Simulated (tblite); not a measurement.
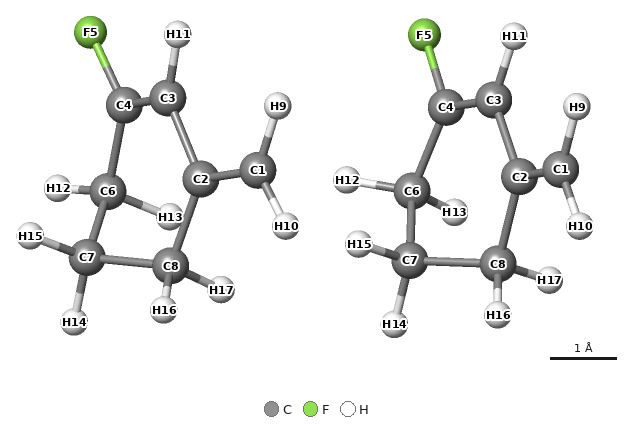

Two geometries of C7H9F, drawn at one scale. One is the start of a relaxation, the other its converged end. A ball-and-stick model, seen from a free direction.

All numbers below come from GFN2-xTB geometry optimisation, gas phase (tblite 0.8.0). 

**Which geometry has the lower energy?**

The right one is the relaxed one. The largest move after the best rigid fit is that of H13, 0.60 Å. By element the largest moves are H 0.60 Å, F 0.33 Å, C 0.29 Å. Some distances before and after: C2–C8 1.482 → 1.506 Å, C7–H15 1.116 → 1.092 Å, C7–H14 1.111 → 1.091 Å, C6–H13 1.115 → 1.095 Å. Bond angles that change, for instance: C7–C6–H13 103.9° → 110.3°, C2–C3–H11 124.2° → 118.4°, C3–C2–C8 121.6° → 115.8°. Groups turn about C4–C6 by about 25°. After 72 geometry steps the energy has fallen by 7.01 kcal/mol. The run took 0.69 s on 1 thread of Arm Neoverse N1, on a shared host.
